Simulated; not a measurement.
## AlWAu in the AlB2 type: lattice stability ahead of a resistivity run

Question: is the lattice of AlWAu in the AlB2 type stable, and if so, what are its coupling constant and resistivity?

Method: DFT PBE, scalar-relativistic, plane waves, PAW; PAW set soft_1.

The structure was built from a prototype and need not be the compound's stable phase.

**1. The starting structure**

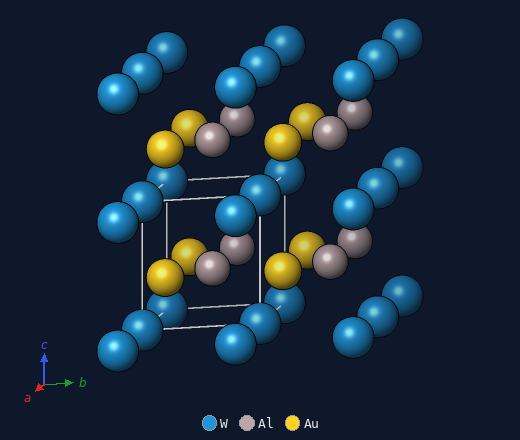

Start, viewed slightly off an axis; tungsten blue, aluminium light grey, gold yellow. 2×2×2 cells are drawn. Some periodic images of atoms are drawn too.

**2. Rough relaxation**

Large forces or a large pressure at the start call for a first relaxation with loose thresholds.

The input, input.yaml:

```yaml
crystal:
  lattice:
    - [3.78643, 0.0, 0.0]
    - [-1.89322, 3.27915, 0.0]
    - [0.0, 0.0, 3.97576]
  atoms:
    - { symbol: W, position: [0.0, 0.0, 0.0] }
    - { symbol: Al, position: [0.33333333, 0.66666667, 0.5] }
    - { symbol: Au, position: [0.66666667, 0.33333333, 0.5] }
kpoints:
  mp_grid: { grid: [6, 6, 6] }
hamiltonian:
  xc: pbe
  pseudopotentials: { kind: paw, paw: { folder: soft_1 } }
scf:
  occupations: { method: gaussian, width: 0.1 }
output:
  forces: true
  stress: true
  eigenvalues: true
relax:
  adjacent_minimum: "off"
  f_tol: 0.05
  max_steps: 80
  cell: { stress_tol: 0.5 }
```

The run is started by

```sh
dft run input.yaml --threads 4 --pin off --max-ram 12288MiB --backend cpu --events-out ev --progress --plain --runs-dir out
```

Numbers of over 12 decimals in the logs are rounded to 6 here.

Output:

```text
The last accepted step is kept in <dir> (removed where the run ends without a failure and the disk answers)
Engine: dft, aarch64-unknown-linux-gnu
Pseudopotentials: kind: paw
Pseudopotential: W, paw, valence charge 14, recommended cutoff 420 eV (normal), soft_1/W.paw
Pseudopotential: Al, paw, valence charge 3, recommended cutoff 420 eV (normal), soft_1/Al.paw
Pseudopotential: Au, paw, valence charge 19, recommended cutoff 420 eV (normal), soft_1/Au.paw
Functional definition: PBE
  parameter kappa = 0.804
  parameter beta = 0.066725
  exchange = pbe_x(kappa = kappa, mu = beta*pi^2/3)
  correlation = pbe_c(beta = beta)
Crystal: 3 atoms, lattice volume = 49.364 Å³
Basis set: ecut = 420 eV, 985 PW (Γ), exchange–correlation on 54×54×54 points (8 copies of the dense FFT grid, shifted against one another)
Bands: 22, of which v1, the nominal top of the filled ones, is band 18 counted from 1 (17 counted from 0)
Symmetry: 12 space group operations
Space group: P-6m2 (ITA 187), of the structure as read, at distance tolerance 3.7e-5 Å
k-points: 28 of 216 (time reversal used)
Non-local potential: W, projectors of the file, l = 0: 3, l = 1: 2, l = 2: 2, l = 3: 1
Non-local potential: Al, projectors of the file, l = 0: 2, l = 1: 2, l = 2: 1
Non-local potential: Au, projectors of the file, l = 0: 3, l = 1: 2, l = 2: 2, l = 3: 1
PAW form: soft (Blöchl's): semilocal exchange-correlation on the pseudo side does not see the compensation charge
PAW one-centre angular grid: W, 590 points (default); XC on 64 Gauss nodes
PAW one-centre angular grid: Al, 110 points (default); XC on 64 Gauss nodes
PAW one-centre angular grid: Au, 590 points (default); XC on 64 Gauss nodes
Initial density: superposition of atomic densities (chi_scale 0.1, normalization cell, long waves kept (reshape's long-wave potential 0.00 eV rms))
Initial wavefunctions: pseudopotential atomic-orbital guess
Functional: x = pbe(κ = 0.804, μ = 0.219515), c = pbe(β = 0.066725)
SCF iter   1: F=—  HF=-24074.163558 eV  |F-HF|=—  |Δ(HF+E_count)|=         —  Δρ=1.25e-1  dr2=1.04e1  ethr=3.10e-3  ⟨swp⟩=5.0  Hψ=2463  notcnv=0
preconditioner: auto → Resta (q_TF=auto, 2.588 Å⁻¹)  ε∞=14.4  [insulator: Δε(μ)=0.108 eV  Ē_g=6.457 eV  σ=0.100 eV  W_gap=0.52  n_scr=20 (ndim 8)  ℏωp=23.6 eV  f_vac=0.000  D(μ)=0.41/eV (n_scr^D=0)  ε∞_Penn≈14.4]
SCF iter   2: F=—  HF=-24072.206198 eV  |F-HF|=—  |Δ(HF+E_count)|=    1.96e0  Δρ=5.24e-2  dr2=1.84e0  ethr=3.10e-3  ⟨swp⟩=2.4  Hψ=1438  notcnv=0
preconditioner: auto → Kerker (q_TF=auto, 2.588 Å⁻¹)  [metal: Δε(μ)=0.060 eV  Ē_g=6.787 eV  σ=0.100 eV  W_gap=0.30  n_scr=20 (ndim 8)  ℏωp=23.6 eV  f_vac=0.000  D(μ)=0.60/eV (n_scr^D=0)]
SCF iter   3: F=—  HF=-24071.753279 eV  |F-HF|=—  |Δ(HF+E_count)|=   4.53e-1  Δρ=1.16e-2  dr2=8.24e-2  ethr=3.10e-3  ⟨swp⟩=2.0  Hψ=1097  notcnv=0
SCF iter   4: F=—  HF=-24071.733800 eV  |F-HF|=—  |Δ(HF+E_count)|=   1.95e-2  Δρ=2.29e-3  dr2=2.27e-3  ethr=2.29e-4  ⟨swp⟩=2.1  Hψ=1058  notcnv=0
SCF iter   5: F=—  HF=-24071.733213 eV  |F-HF|=—  |Δ(HF+E_count)|=   5.87e-4  Δρ=4.62e-4  dr2=2.00e-4  ethr=6.30e-6  ⟨swp⟩=2.2  Hψ=966  notcnv=0
SCF iter   6: F=—  HF=-24071.733156 eV  |F-HF|=—  |Δ(HF+E_count)|=   5.72e-5  Δρ=1.12e-4  dr2=9.28e-6  ethr=5.55e-7  ⟨swp⟩=2.0  Hψ=891  notcnv=0
SCF iter   7: F=—  HF=-24071.733139 eV  |F-HF|=—  |Δ(HF+E_count)|=   1.71e-5  Δρ=2.06e-5  dr2=1.98e-7  ethr=2.58e-8  ⟨swp⟩=2.0  Hψ=886  notcnv=0
SCF iter   8: F=-24071.733139 eV  HF=-24071.733139 eV  |F-HF|=1.42e-9  |Δ(HF+E_count)|=   5.03e-9  Δρ=4.23e-6  dr2=8.77e-9  ethr=2.78e-10  ⟨swp⟩=5.0  Hψ=2550  notcnv=0
SCF 1 converged in 8 iterations: F = -24071.733139 eV  dr2 = 8.77e-9
  greatest PAW one-centre occupation: 1.000 electrons in one spin orbital (limit 2), on the Au atom at site 2 (counted from 0), in its partial waves of l = 0
relax step   1: F+E_penalty+E_count = -24071.73313868 eV  Δ(F+E_penalty+E_count) = +0.000e0 eV  max|allowed force component| = 8.327e-17 eV/Å  Δτ_max = 0.0000 Å  P = +17.055 GPa  Ω = 49.364 Å³  (8 SCF iters, dr2 threshold 1.00e-7 eV, accepted)
Crystal: 3 atoms, lattice volume = 51.301 Å³
Basis set: ecut = 420 eV, 1021 PW (Γ), exchange–correlation on 54×54×54 points (8 copies of the dense FFT grid, shifted against one another)
Initial density: handed on by an earlier stage of this run
Initial wavefunctions: those handed on with the density
iter 1 solved again at ethr=8.30e-5 eV; its pass at ethr=3.10e-3 eV (dr2=2.99e-2 eV) is discarded
SCF iter   1: F=—  HF=-24072.606553 eV  |F-HF|=—  |Δ(HF+E_count)|=         —  Δρ=7.55e-3  dr2=3.07e-2  ethr=8.30e-5  ⟨swp⟩=1.0  Hψ=3541  notcnv=0
preconditioner: auto → Kerker (q_TF=auto, 2.572 Å⁻¹)  [metal: Δε(μ)=0.101 eV  Ē_g=6.795 eV  σ=0.100 eV  W_gap=0.46  n_scr=20 (ndim 8)  ℏωp=23.2 eV  f_vac=0.000  D(μ)=0.82/eV (n_scr^D=2)]
SCF iter   2: F=—  HF=-24072.599093 eV  |F-HF|=—  |Δ(HF+E_count)|=   7.46e-3  Δρ=3.85e-3  dr2=6.59e-3  ethr=8.30e-5  ⟨swp⟩=2.2  Hψ=772  notcnv=0
SCF iter   3: F=—  HF=-24072.597786 eV  |F-HF|=—  |Δ(HF+E_count)|=   1.31e-3  Δρ=1.11e-3  dr2=7.04e-4  ethr=1.83e-5  ⟨swp⟩=2.0  Hψ=855  notcnv=0
SCF iter   4: F=—  HF=-24072.597676 eV  |F-HF|=—  |Δ(HF+E_count)|=   1.10e-4  Δρ=3.09e-4  dr2=8.10e-5  ethr=1.96e-6  ⟨swp⟩=2.0  Hψ=851  notcnv=0
SCF iter   5: F=—  HF=-24072.597626 eV  |F-HF|=—  |Δ(HF+E_count)|=   5.02e-5  Δρ=9.96e-5  dr2=7.94e-6  ethr=2.25e-7  ⟨swp⟩=2.0  Hψ=869  notcnv=0
SCF iter   6: F=—  HF=-24072.597624 eV  |F-HF|=—  |Δ(HF+E_count)|=   2.14e-6  Δρ=2.58e-5  dr2=3.56e-7  ethr=2.20e-8  ⟨swp⟩=2.0  Hψ=835  notcnv=0
SCF iter   7: F=-24072.597624 eV  HF=-24072.597624 eV  |F-HF|=1.39e-8  |Δ(HF+E_count)|=   5.96e-8  Δρ=6.94e-6  dr2=2.48e-8  ethr=8.33e-10  ⟨swp⟩=4.9  Hψ=2316  notcnv=0
SCF 2 converged in 7 iterations: F = -24072.597624 eV  dr2 = 2.48e-8
relax step   2: F+E_penalty+E_count = -24072.59762351 eV  Δ(F+E_penalty+E_count) = -8.645e-1 eV  max|allowed force component| = 1.326e-16 eV/Å  Δτ_max = 0.0000 Å  P = +3.619 GPa  Ω = 51.301 Å³  energy of the carried Pulay correction = -7.687e-4 eV  (7 SCF iters, dr2 threshold 3.00e-7 eV, accepted)
Crystal: 3 atoms, lattice volume = 50.482 Å³
Basis set: ecut = 420 eV, 959 PW (Γ), exchange–correlation on 54×54×54 points (8 copies of the dense FFT grid, shifted against one another)
iter 1 solved again at ethr=7.35e-5 eV; its pass at ethr=3.10e-3 eV (dr2=2.64e-2 eV) is discarded
SCF iter   1: F=—  HF=-24072.969396 eV  |F-HF|=—  |Δ(HF+E_count)|=         —  Δρ=6.10e-3  dr2=2.67e-2  ethr=7.35e-5  ⟨swp⟩=1.0  Hψ=3355  notcnv=0
[...]
relax step   3: F+E_penalty+E_count = -24072.96295165 eV  Δ(F+E_penalty+E_count) = -3.653e-1 eV  max|allowed force component| = 7.710e-17 eV/Å  Δτ_max = 0.0000 Å  P = +3.001 GPa  Ω = 50.482 Å³  energy of the carried Pulay correction = -5.300e-4 eV  (6 SCF iters, dr2 threshold 3.00e-7 eV, accepted)
[... from here on, the SCF cycles and remarks between the steps are left out ...]
relax step   4: F+E_penalty+E_count = -24073.23955428 eV  Δ(F+E_penalty+E_count) = -2.766e-1 eV  max|allowed force component| = 6.476e-17 eV/Å  Δτ_max = 0.0000 Å  P = +1.824 GPa  Ω = 49.914 Å³  energy of the carried Pulay correction = -3.798e-4 eV  (6 SCF iters, dr2 threshold 3.00e-7 eV, accepted)
relax step   5: F+E_penalty+E_count = -24073.49832593 eV  Δ(F+E_penalty+E_count) = -2.588e-1 eV  max|allowed force component| = 4.318e-17 eV/Å  Δτ_max = 0.0000 Å  P = +1.735 GPa  Ω = 49.111 Å³  energy of the carried Pulay correction = -1.385e-4 eV  (6 SCF iters, dr2 threshold 3.00e-7 eV, accepted)
relax step   6: F+E_penalty+E_count = -24073.81891103 eV  Δ(F+E_penalty+E_count) = -3.206e-1 eV  max|allowed force component| = 3.547e-17 eV/Å  Δτ_max = 0.0000 Å  P = +3.416 GPa  Ω = 47.954 Å³  energy of the carried Pulay correction = +2.428e-4 eV  (6 SCF iters, dr2 threshold 3.00e-7 eV, accepted)
relax step   7: F+E_penalty+E_count = -24073.93639111 eV  Δ(F+E_penalty+E_count) = -1.175e-1 eV  max|allowed force component| = 2.544e-17 eV/Å  Δτ_max = 0.0000 Å  P = +4.466 GPa  Ω = 47.419 Å³  energy of the carried Pulay correction = +3.890e-4 eV  (6 SCF iters, dr2 threshold 3.00e-7 eV, accepted)
relax step   8: F+E_penalty+E_count = -24073.95410474 eV  Δ(F+E_penalty+E_count) = -1.771e-2 eV  max|allowed force component| = 5.166e-17 eV/Å  Δτ_max = 0.0000 Å  P = -0.363 GPa  Ω = 48.543 Å³  energy of the carried Pulay correction = -3.244e-5 eV  (6 SCF iters, dr2 threshold 3.00e-7 eV, accepted)
relax step   9: F+E_penalty+E_count = -24073.95445199 eV  Δ(F+E_penalty+E_count) = -3.472e-4 eV  max|allowed force component| = 4.934e-17 eV/Å  Δτ_max = 0.0000 Å  P = -0.015 GPa  Ω = 48.460 Å³  energy of the carried Pulay correction = +4.472e-7 eV  (6 SCF iters, dr2 threshold 3.00e-7 eV, accepted)
relax step  10: F+E_penalty+E_count = -24073.97546201 eV  Δ(F+E_penalty+E_count) = -2.101e-2 eV  max|allowed force component| = 5.397e-17 eV/Å  Δτ_max = 0.0000 Å  P = +0.676 GPa  Ω = 48.460 Å³  stress off target by 9.88e-1 GPa  SCF on the basis re-selected at this cell (its energy is not comparable with the rows above)  (6 SCF iters)
relax step  11: F+E_penalty+E_count = -24073.97621424 eV  Δ(F+E_penalty+E_count) = -7.522e-4 eV  max|allowed force component| = 4.472e-17 eV/Å  Δτ_max = 0.0000 Å  P = +0.065 GPa  Ω = 48.621 Å³  energy of the carried Pulay correction = -5.846e-5 eV  (6 SCF iters, dr2 threshold 3.00e-7 eV, accepted)
iter 1 solved again at ethr=1.25e-8 eV; its pass at ethr=3.10e-3 eV (dr2=4.48e-6 eV) is discarded
SCF iter   1: F=—  HF=-24073.976265 eV  |F-HF|=—  |Δ(HF+E_count)|=         —  Δρ=3.18e-5  dr2=1.62e-8  ethr=1.25e-8  ⟨swp⟩=3.1  Hψ=4117  notcnv=0
preconditioner: auto → none  [metal: Δε(μ)=0.078 eV  Ē_g=6.817 eV  σ=0.100 eV  W_gap=0.42  n_scr=8 (ndim 8)  ℏωp=23.8 eV  f_vac=0.000  D(μ)=3.34/eV (n_scr^D=32)]
SCF iter   2: F=—  HF=-24073.976264 eV  |F-HF|=—  |Δ(HF+E_count)|=   1.34e-6  Δρ=1.59e-5  dr2=4.15e-9  ethr=4.49e-11  ⟨swp⟩=2.1  Hψ=1046  notcnv=0
iter 3 did not close the SCF: its close was put off for the readings that it lacked (scf_convergence_deferred on its scf_iter line)
SCF iter   3: F=-24073.976264 eV  HF=-24073.976264 eV  |F-HF|=1.17e-8  |Δ(HF+E_count)|=   2.36e-7  Δρ=3.48e-6  dr2=2.98e-10  ethr=1.15e-11  ⟨swp⟩=2.4  Hψ=809  notcnv=0
iter 4 did not close the SCF: its close was put off for the readings that it lacked (scf_convergence_deferred on its scf_iter line)
SCF iter   4: F=-24073.976264 eV  HF=-24073.976264 eV  |F-HF|=2.55e-11  |Δ(HF+E_count)|=   1.18e-8  Δρ=2.84e-7  dr2=1.98e-11  ethr=1.00e-12  ⟨swp⟩=2.6  Hψ=1106  notcnv=0
iter 5 did not close the SCF: its close was put off for the readings that it lacked (scf_convergence_deferred on its scf_iter line)
SCF iter   5: F=-24073.976264 eV  HF=-24073.976264 eV  |F-HF|=1.09e-11  |Δ(HF+E_count)|=  1.09e-11  Δρ=1.41e-7  dr2=4.76e-12  ethr=1.00e-12  ⟨swp⟩=1.0  Hψ=616  notcnv=0
iter 6 did not close the SCF: its close was put off for the readings that it lacked (scf_convergence_deferred on its scf_iter line)
SCF iter   6: F=-24073.976264 eV  HF=-24073.976264 eV  |F-HF|=3.64e-12  |Δ(HF+E_count)|=  1.82e-11  Δρ=5.54e-9  dr2=1.70e-14  ethr=1.00e-12  ⟨swp⟩=1.0  Hψ=616  notcnv=0
SCF iter   7: F=-24073.976264 eV  HF=-24073.976264 eV  |F-HF|=3.64e-12  |Δ(HF+E_count)|=  3.64e-12  Δρ=1.60e-9  dr2=8.26e-16  ethr=1.00e-12  ⟨swp⟩=1.0  Hψ=1344  notcnv=0
SCF 12 converged in 7 iterations: F = -24073.976264 eV  dr2 = 8.26e-16
relax step  12: F+E_penalty+E_count = -24073.97626418 eV  Δ(F+E_penalty+E_count) = -4.993e-5 eV  max|allowed force component| = 2.930e-17 eV/Å  Δτ_max = 0.0000 Å  P = +0.065 GPa  Ω = 48.621 Å³  stress off target by 9.19e-2 GPa  SCF on the basis re-selected at this cell (its energy is not comparable with the rows above)  (7 SCF iters)
basis re-selected at this cell: Δ(F+E_penalty+E_count) = -4.993e-5 eV, ΔP = +0.000 GPa vs the last step (what re-selecting the basis moved, of the pressure what is left beyond the Pulay correction that the steps carried, after the strain that the cell walked since its last selection, with what the two solves' SCF thresholds leave and, on support functions, any second-order correction that the steps lacked; it is no m [...]
SCF converged after 7 iterations
Free energy (F): -24073.976264 eV
Harris-Foulkes:  -24073.976264 eV  (|F-HF|=3.64e-12)
Internal energy: -24073.959557 eV  (E = F + TS)
E sigma→0 (E₀):  -24073.967910 eV
Entropy (-TS):   -0.016707 eV (-5.569 meV/atom)
Fermi energy:    17.385613 eV
--- Per-component energies (eV) ---
  E_band       = -402.636810
  E_kinetic    = 1020.204455
  E_local      = -3151.994100  (includes V_loc(G=0)·N_el)
  E_nonlocal   = 80.409893
  E_hartree    = 1364.826371
  E_xc         = -520.870556
  E_vxc        = -522.409029  (∫ρ·V_xc dr)
  E_paw        = -18776.733924  (= ΣΔE_a)
  E_vpaw       = -558.502569  (= ΣTr[D̂ρ^β])
  E_aug_tail   = 0.001798  (compensation charges beyond the density's cutoff)
  E_ewald      = -4089.803492
  E_smearing   = -0.016707  (= −TS)
  E_closure    = 0.000000  (closes the sum)
  Σ components = -24073.976264   (vs F -24073.976264, Δ=0.00e0)
--- Forces (eV/Å), atoms counted from 1 ---
  atom   1  W      0.00000000     0.00000000     0.00000000
  atom   2  Al     0.00000000    -0.00000000     0.00000000
  atom   3  Au    -0.00000000     0.00000000     0.00000000
  max |Σ_I F_I| component: 6.71e-17 eV/Å
--- Stress (GPa, compression-positive) ---
        0.091906       0.000000       0.000000
        0.000000       0.091906       0.000000
        0.000000       0.000000       0.011703
  P = ⅓ Tr σ = 0.0652 GPa (0.652 kbar)
--- Band table (eV; the first three rows and the last of 28) ---
  k-point 0: bands = [... 14 lower, 14.5025, 14.6185, 14.6185, 18.7742, 19.2491, 19.2491, 20.5998, 20.5998]
  k-point 1: bands = [... 14 lower, 15.3960, 15.4179, 15.4179, 17.9652, 17.9652, 19.0314, 21.7088, 22.1871]
  k-point 2: bands = [... 14 lower, 16.3315, 16.3398, 16.3398, 17.2597, 17.2597, 20.0378, 20.6575, 22.2847]
  k-point 27: bands = [... 14 lower, 14.9556, 15.5989, 15.8307, 16.6198, 18.4574, 18.7874, 20.2201, 20.4888]
--- Relaxed structure (10 steps of the walk, 10 accepted, 2 SCFs on fresh bases) ---
  F+E_penalty+E_count = -24073.97626418 eV   max|allowed force component| = 2.930e-17 eV/Å   (the final SCF, on the basis selected at the relaxed cell)
  cell:  # Å, volume = 48.6215 Å³
    - [4.430970, 3.3781418389052134e-6, 0.0]
    - [-2.215488, 3.837331, 0.0]
    - [0.0, 0.0, 2.859565]
  atoms:
    - { symbol: W, position: [0, 0, 0.0] }
    - { symbol: Al, position: [0.333333, 0.666667, 0.500000] }
    - { symbol: Au, position: [0.666667, 0.333333, 0.500000] }
```

The job ended after 12 s (4 threads of Arm Neoverse V1, shared host; peak memory 0.38 GiB; 43 s of CPU time).

The steps of the relaxation:

```tsv
step	energy less that of the first step (eV)	largest force component (eV/Å)	pressure (GPa)	volume (Å³)
1	0.0000	0.0000	17.05	49.36
2	-0.8645	0.0000	3.62	51.30
3	-1.2298	0.0000	3.00	50.48
4	-1.5064	0.0000	1.82	49.91
5	-1.7652	0.0000	1.74	49.11
6	-2.0858	0.0000	3.42	47.95
7	-2.2033	0.0000	4.47	47.42
8	-2.2210	0.0000	-0.36	48.54
9	-2.2213	0.0000	-0.02	48.46
10*	-2.2423	0.0000	0.68	48.46
11	-2.2431	0.0000	0.07	48.62
12*	-2.2431	0.0000	0.07	48.62
```

Relaxation steps marked * repeat the geometry before them on a plane-wave basis chosen anew for their cell, so energy and pressure can jump there.

The run keeps the 12 symmetry operations that it works with, so distortions that break them were not tested.

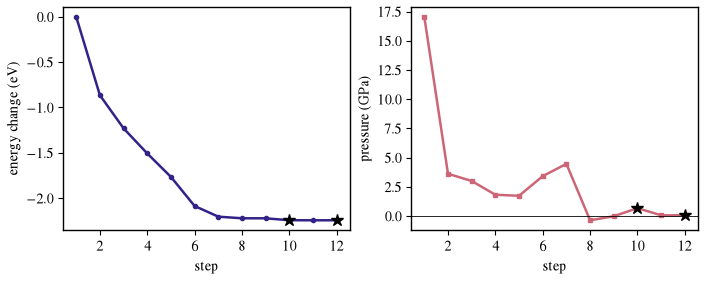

Energy and pressure along the relaxation. Stars mark steps on a basis chosen anew.

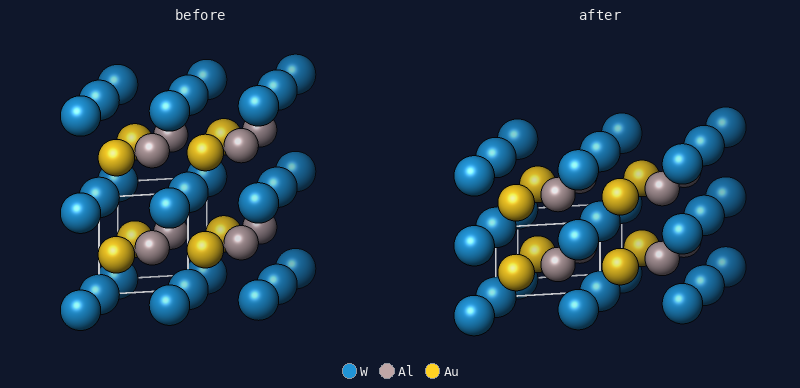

Before and after, at one scale.

```tsv
cell as run	before	after	change
a (Å)	3.786	4.431	+17.0 %
b (Å)	3.786	4.431	+17.0 %
c (Å)	3.976	2.860	-28.1 %
volume (Å³/atom)	16.45	16.21	-1.5 %
```

The relaxed structure:

```xyz
3
Lattice="4.4310 0.0000 0.0000 -2.2155 3.8373 0.0000 0.0000 0.0000 2.8596" Properties=species:S:1:pos:R:3 pbc="T T T"
W     0.0000    0.0000    0.0000
Al    0.0000    2.5582    1.4298
Au    2.2155    1.2791    1.4298
```

Numbers from this step:

```yaml
pressure: 0.06517 GPa
volume_per_atom: 16.21 Å³/atom
metallic_on_mesh: yes
gap_on_the_k_mesh: 0 eV
```

The largest force is now zero by symmetry and the largest stress component 0.092 GPa.

**3. Relaxing cell and atoms**

Lattice constant and positions set the bands and the force constants, so the cell is relaxed first.

input.yaml, the sections that differ from step 2:

```yaml
crystal:
  lattice:
    - [4.4309698555, 3.3781e-06, 0.0]
    - [-2.2154878533, 3.8373307692, 0.0]
    - [0.0, 0.0, 2.8595652617]
  atoms:
    - { symbol: W, position: [0.0, 0.0, 0.0] }
    - { symbol: Al, position: [0.3333333333, 0.6666666667, 0.5] }
    - { symbol: Au, position: [0.6666666667, 0.3333333333, 0.5] }
kpoints:
  mp_grid: { grid: [9, 9, 10] }
relax:
  adjacent_minimum: "off"
  f_tol: 0.005
  max_steps: 80
  cell: { stress_tol: 0.05 }
# hamiltonian, scf, output: as in step 2
```

Output:

```text
[the first part of the log is left out]
  E_vxc        = -522.410529  (∫ρ·V_xc dr)
  E_paw        = -18776.737203  (= ΣΔE_a)
  E_vpaw       = -558.506670  (= ΣTr[D̂ρ^β])
  E_aug_tail   = 0.001798  (compensation charges beyond the density's cutoff)
  E_ewald      = -4089.803492
  E_smearing   = -0.013422  (= −TS)
  E_closure    = -0.000000  (closes the sum)
  Σ components = -24073.986924   (vs F -24073.986924, Δ=0.00e0)
[...]
--- Stress (GPa, compression-positive) ---
        0.028906       0.000000       0.000000
        0.000000       0.028906      -0.000000
        0.000000      -0.000000      -0.021583
  P = ⅓ Tr σ = 0.0121 GPa (0.121 kbar)
--- Band table (eV; the first three rows and the last of 72) ---
[...]
--- Relaxed structure (1 steps of the walk, 1 accepted, 1 SCFs on fresh bases) ---
[...]
cell:  # Å, volume = 48.6215 Å³
    - [4.430970, 3.378117079917809e-6, 0.0]
    - [-2.215488, 3.837331, 0.0]
    - [0.0, 0.0, 2.8595652617]
  atoms:
    - { symbol: W, position: [0.0, 0.0, 0.0] }
    - { symbol: Al, position: [0.333333, 0.666667, 0.5] }
    - { symbol: Au, position: [0.666667, 0.333333, 0.5] }
```

It took 5.6 s on 4 threads; peak memory 0.44 GiB; 21 s of CPU time.

Little changed from the start: no atom moved by 0.005 Å and no cell edge by 0.1 %.

This step gave:

```
pressure : 0.01208 GPa
```

The largest force is now zero by symmetry and the largest stress component 0.029 GPa.

**4. Relaxing tightly for phonons**

No force is left; the cell is relaxed once more with another smearing and tight thresholds.

Edit input.yaml of step 3 so:

```diff
@@ -15,3 +15,3 @@
 scf:
-  occupations: { method: gaussian, width: 0.1 }
+  occupations: { method: methfessel_paxton, width: 0.2 }
 output:
@@ -22,4 +22,4 @@
   adjacent_minimum: "off"
-  f_tol: 0.005
-  max_steps: 80
-  cell: { stress_tol: 0.05 }
+  f_tol: 0.001
+  max_steps: 60
+  cell: { stress_tol: 0.01 }
```

Output:

```text
[the first part of the log is left out]
  E_vxc        = -522.410864  (∫ρ·V_xc dr)
  E_paw        = -18776.738785  (= ΣΔE_a)
  E_vpaw       = -558.510268  (= ΣTr[D̂ρ^β])
  E_aug_tail   = 0.001798  (compensation charges beyond the density's cutoff)
  E_ewald      = -4089.792009
  E_smearing   = 0.001766  (= −TS)
  E_closure    = 0.000000  (closes the sum)
  Σ components = -24073.979727   (vs F -24073.979727, Δ=0.00e0)
[...]
--- Stress (GPa, compression-positive) ---
        0.002738      -0.000000       0.000000
       -0.000000       0.002738      -0.000000
        0.000000      -0.000000       0.003876
  P = ⅓ Tr σ = 0.0031 GPa (0.031 kbar)
--- Band table (eV; the first three rows and the last of 72) ---
[...]
--- Relaxed structure (4 steps of the walk, 3 accepted, 1 SCFs on fresh bases) ---
[...]
cell:  # Å, volume = 48.6197 Å³
    - [4.431226, 3.3783121524697085e-6, 0]
    - [-2.215616, 3.837552, 0]
    - [0, 0, 2.859132]
  atoms:
    - { symbol: W, position: [0, 0, 0] }
    - { symbol: Al, position: [0.333333, 0.666667, 0.5] }
    - { symbol: Au, position: [0.666667, 0.333333, 0.5] }
```

Run time: 11 s. Hardware: 4 threads; peak memory 0.45 GiB; 42 s of CPU time.

Little changed from the start: no atom moved by 0.005 Å and no cell edge by 0.1 %.

This step gave:

```
pressure : 0.003117 GPa
```

The largest force is now zero by symmetry and the largest stress component 0.0039 GPa, small enough for phonons.

(Continued in part 2 of 2.)

[Logs are printed without paths, hosts, clocks, repeated set-up lines and the standing remarks that a program may print on its own settings, such as how far it seeks lower states.]

[Hosts, paths, dates, database ids (printed as entryN), source tags and the programs' standing remarks are cut or masked in the printed files.]
